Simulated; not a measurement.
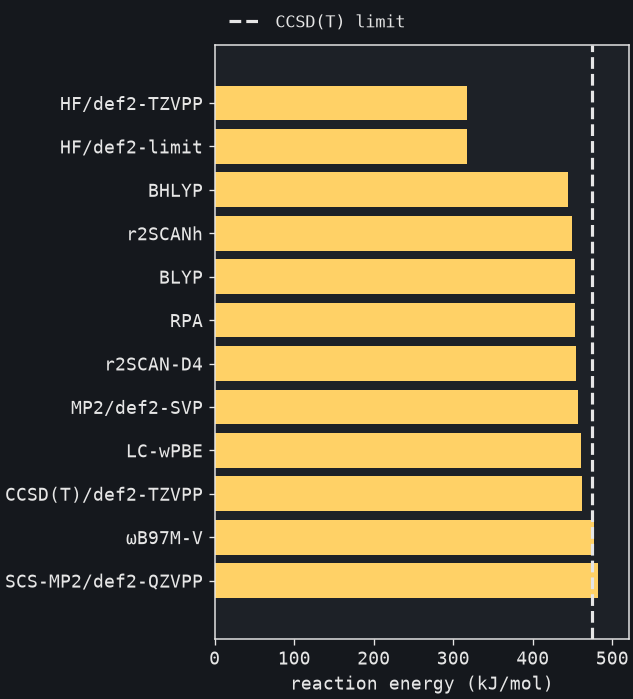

Electronic reaction energy of C₃H₁₁AlO ([CH3][Al-]([CH3])([CH3])[OH2+]) → CH₂ ([CH2]) [triplet] + C₂H₉AlO ([CH3][AlH-]([CH3])[OH2+]) (SMILES in brackets) at several levels (functionals in def2-TZVPP unless a basis is named), isolated molecules at PBE0-D4 triple-zeta geometries, minima by their frequencies, no zero-point or thermal terms. The line is frozen-core CCSD(T) at the basis limit (MP2 extrapolated from triple and quadruple zeta, plus CCSD(T) less MP2 in a smaller set). RPA holds a correlation term that converges slowly with the basis, so part of the distance to the limit is basis error. No dispersion term is added to BHLYP, r2SCANh, BLYP and LC-wPBE. The distance of MP2/def2-SVP, CCSD(T)/def2-TZVPP and SCS-MP2/def2-QZVPP to the limit includes basis error. The limit lies 12.4 kJ/mol from CCSD(T)/def2-TZVPP, so the line itself is uncertain by a part of that.

Which level comes closest to the line (CCSD(T) limit), and which misses most?

Answer. Closest ωB97M-V (477.3 kJ/mol), against 474.9 kJ/mol; farthest HF/def2-TZVPP (317.7 kJ/mol).

Give the values.

Answer.
```
             level  kJ/mol  less CCSD(T) limit
     HF/def2-TZVPP   317.7              −157.2
     HF/def2-limit   317.7              −157.2
             BHLYP   444.7               −30.2
           r2SCANh   449.7               −25.2
              BLYP   452.5               −22.4
               RPA   452.7               −22.3
         r2SCAN-D4   454.1               −20.8
      MP2/def2-SVP   457.0               −17.9
           LC-wPBE   460.9               −14.1
CCSD(T)/def2-TZVPP   462.5               −12.4
           ωB97M-V   477.3                 2.4
SCS-MP2/def2-QZVPP   482.3                 7.4
     CCSD(T) limit   474.9                 0.0
```

Known limits of this run: other spin states of the triplet species weren't compared here.
